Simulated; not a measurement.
**Single-point calculation, with input and output: Rh**

System: Rh (2 atoms in the cell).
Method: DFT, PBE, all-electron PAW with datasets made for the crystal, scalar-relativistic.

The structure was built on a prototype by a generator; it need not be a known phase. It belongs to a series of runs on one base structure; here: shortest bond scaled by 0.58, crystal datasets.

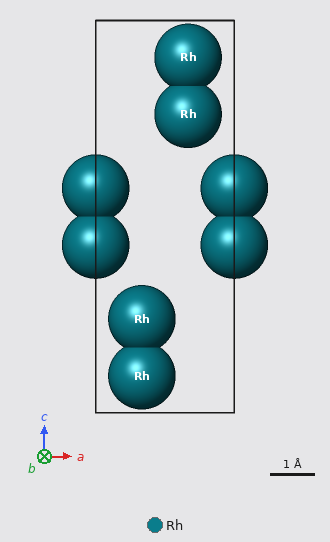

The structure as given in the input (spheres-only view of the cell 3 times as large as that of the calculation, set on its symmetry axes, along the b axis).

Outcome:

| quantity | value |
| --- | --- |
| outcome | refused by the program |
| space group (tolerance 0.01 Å) | R-3m (166) |
| hardware | 1 thread of Arm Neoverse V1, 24 GiB of memory available, shared host |

What went wrong:

The program refused the input: “memory limit exceeded: the `scf loop` phase needs 2.25 GiB against the run's memory maximum of 2.00 GiB; largest carriers: site augmentations 1.58 GiB, unmodelled-tail allowance 0.28 GiB, ion tables 0.16 GiB, wavefunctions 0.12 GiB, density mixer 0.03 GiB …”

Input file:
```yaml
crystal:
  lattice:
    - [0.0, 2.599334149, 2.599334149]
    - [2.599334149, 0.0, 2.599334149]
    - [2.599334149, 2.599334149, 0.0]
  atoms:
    - { symbol: Rh, position: [-0.2825, -0.0725, -0.0725] }
    - { symbol: Rh, position: [0.2825, 0.0725, 0.0725] }
kpoints:
  mp_grid: { grid: [10, 10, 10] }
scf:
  occupations: { method: fermi_dirac, width: 0.05 }
hamiltonian:
  xc: pbe
  pseudopotentials: { kind: all_electron, datasets: crystal }
output:
  forces: true
  stress: true
  eigenvalues: true
  efg: { contact_densities: true }
```

Launched with:
```bash
dft run input.yaml --threads 1 --pin off --max-ram 2048MiB --backend cpu --events-out ev --progress --plain --runs-dir out
```

Log:
```
hamiltonian.pseudopotentials.datasets: crystal makes datasets for this crystal and solves the spheres of its atoms anew in each pass: cutoff 1200.0 eV, the density's 4800.0 eV; recipe df7a6125f088.33, for an error of 0.50 meV an atom under PBE, 1.0 meV for the cell; an energy difference from a run of another recipe may be off by several times the error for the cell, under r2SCAN by more, where some 0.1 meV an atom stays at smaller errors; Rh in spheres of 0.651 Å, 17 of its electrons in bands, 18 on its site; only band paths and densities of states list, in semicore columns, the levels of the semicore shells that are solved separately: 3s of Rh, 3p of Rh, 3d of Rh
Rh: output.efg is read without spin–orbit coupling, which moves field gradients at and beside such atoms by some per cent and up to a factor of two; PAW files take it under magnetization.noncollinear and magnetization.spin_orbit
Engine: dft, aarch64-unknown-linux-gnu
Pseudopotentials: kind: all_electron
Pseudopotential: Rh, paw, valence charge 35, recommended cutoff 1200 eV (normal), crystal/all_electron/pbe/scalar/gaussian/Rh, Koelling and Harmon's equation, gaussian nucleus
Functional definition: PBE
  parameter kappa = 0.804
  parameter beta = 0.06672455060314922
  exchange = pbe_x(kappa = kappa, mu = beta*pi^2/3)
  correlation = pbe_c(beta = beta)
Error: memory limit exceeded: the `scf loop` phase needs 2.25 GiB against the run's memory maximum of 2.00 GiB; largest carriers: site augmentations 1.58 GiB, unmodelled-tail allowance 0.28 GiB, ion tables 0.16 GiB, wavefunctions 0.12 GiB, density mixer 0.03 GiB; this run sums exchange and correlation above basis.xc_grid: 1 (its plan line states the level, which a resume's fixed deck keeps): xc box scratch, where this phase holds it, is freed by typing basis.xc_grid: 1 where that is served, the dense box, on which forces and the stress change with where the atoms sit on the grid; above 1 it holds sets of fields, each of the dense FFT grid's size, one where xc_sum_sets_ram_shed is told, and more where that grid is small for the threads, which a lower --threads can ease, or where more sets divide its points along the first axis more evenly among the threads; basis.xc_grid: 2 can take less where it holds more than four sets; beside a kernel that the sum folds it holds no such fields, which stand under nonlocal-correlation fold; on files that bring a core charge a lower level frees more under converged xc re-evaluation or converged xc re-evaluation excess, where this phase holds it, and far more under ion tables or, behind the SCF, source scf tables, which hold that charge on the exchange–correlation grid, the cube of the level in points for each point of the dense grid (where the key is left out runs that use forces, runs that use the stress, dielectric runs by a finite field, finite-displacement phonons, runs of phonons.displacement_patterns under a GGA or a meta-GGA, phonons by method: dfpt, dielectric runs by the response, runs on support functions, runs on PAW files under a meta-GGA or a hybrid on one, runs at kind: all_electron or under a hybrid on a GGA, runs under a text's formulas of a gradient, and runs on PAW files that evaluate rPW86 or Becke's exchange or LYP's correlation can take a finer level, which can go by the root key accuracy; a number is taken as typed; a frozen pass over a finer state takes that state's level too); a lower level also moves a phonon response's frequencies, a U that a linear-response series measures and a field's Born charges, by the response (dielectric, § Limitations, in the input reference) or by a finite field; with basis.ecutrho_ratio left out a phonons.method: dfpt run under a GGA can take a denser grid at level 1, and more memory; under checkpoint.post_process_only, output.atomic_orbital_hamiltonian's pass stands at its saved state's level: that level is lowered only in the run that saves the state, and a lower --threads takes less chiefly on a dense grid that is small for the threads; wavefunction blocks cannot be spilled: a run that solves its atoms' spheres anew in each pass reads every wavefunction block at once
with nothing else changed it takes a maximum of at least 2.26 GiB, with nothing to spare, and 2.48 GiB leaves up to a tenth: --max-ram 2.48GiB where that set the maximum, else more of the term that did, and with no share typed, where 2.48 GiB is over 0.88 of the host's memory or its container's limit, a share of 0.88 or more that holds the maximum too (--max-ram-frac F), where one does; The budget is ten elevenths of this run's memory maximum, which was set by `override`, `--max-ram`. Only more of that lifts it, as far as the next of its terms, where there is one: `probe`, the memory found free on the host or within its container's limit (plus what this process already holds); `hard-limit-fraction`, `--max-ram-frac`'s share of the host's memory or its container's limit, at most the whole. Or run on fewer --threads (every phase holds memory for each worker), or reduce the deck (k-points, bands, cutoff, basis.xc_grid; a resume cannot: its deck is fixed); --dry-run prints the memory plan (there is none under scf.eigensolver.kind: dense, nor of a phonons: deck that is refused for the q-mesh of its integrals; under relax.cell it leaves out what runs after the relaxation; the manual's page Python interface lists what else it leaves out, under The engine at run.memory_plan())
```

Time and hardware: the run behind this (2 atoms in its input) lasted 1.1 s of wall time on one thread of Arm Neoverse V1. The machine was shared with other jobs. The program was a development build.
